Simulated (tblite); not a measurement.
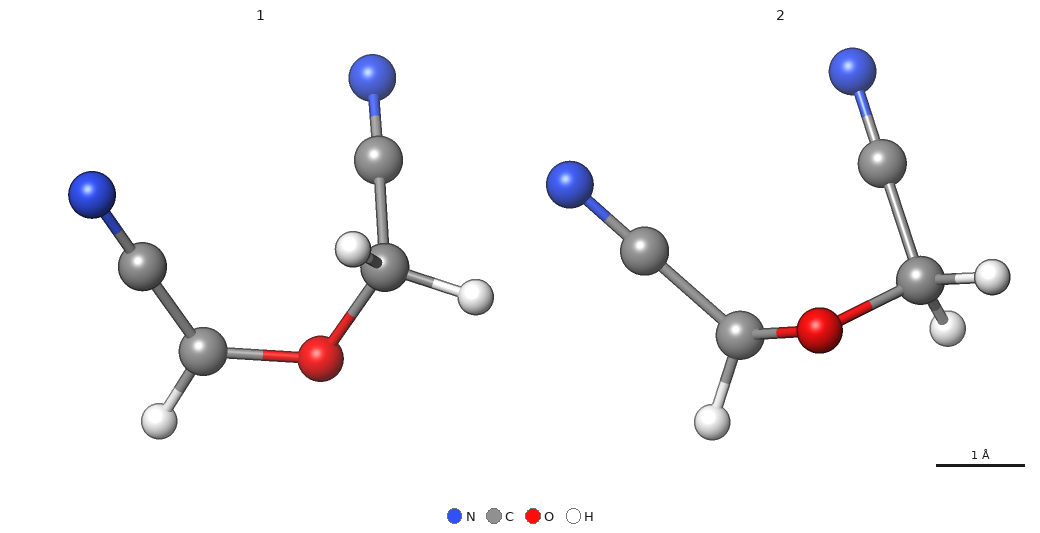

Two geometries of C$_{4}$H$_{3}$N$_{2}$O (multiplicity 2), drawn at one scale. One is the start of a relaxation, the other its converged end. A ball-and-stick model, seen face on.

Computed with tblite, GFN2-xTB geometry optimisation, gas phase. 

Which of the two is the end point?

Structure 1 is the relaxed one. Over 90 geometry steps the energy falls by 101.3 kJ/mol. An H atom moves most after the best rigid fit: 1.43 Å. Largest moves by element: H 1.43 Å, O 1.23 Å, N 1.05 Å, C 0.52 Å. Near-neighbour distances that change, for instance: C–C 1.462 → 1.367 Å, C–H 1.133 → 1.095 Å, C–C 1.482 → 1.454 Å, C–O 1.393 → 1.415 Å. Among the angles between lasting bonds that change: C–C–O 115.0° → 125.0°, C–O–C 107.3° → 117.0°, C–C–H 113.8° → 121.6°. Among other motions, groups turn about C–O by about 135°.

The GFN2-xTB geometry optimisation behind this (10 atoms in its input) took 0.4 s (wall time) on one thread of Arm Neoverse V1, with a peak memory of 0.18 GiB. The host was shared with other jobs, which can slow a run.
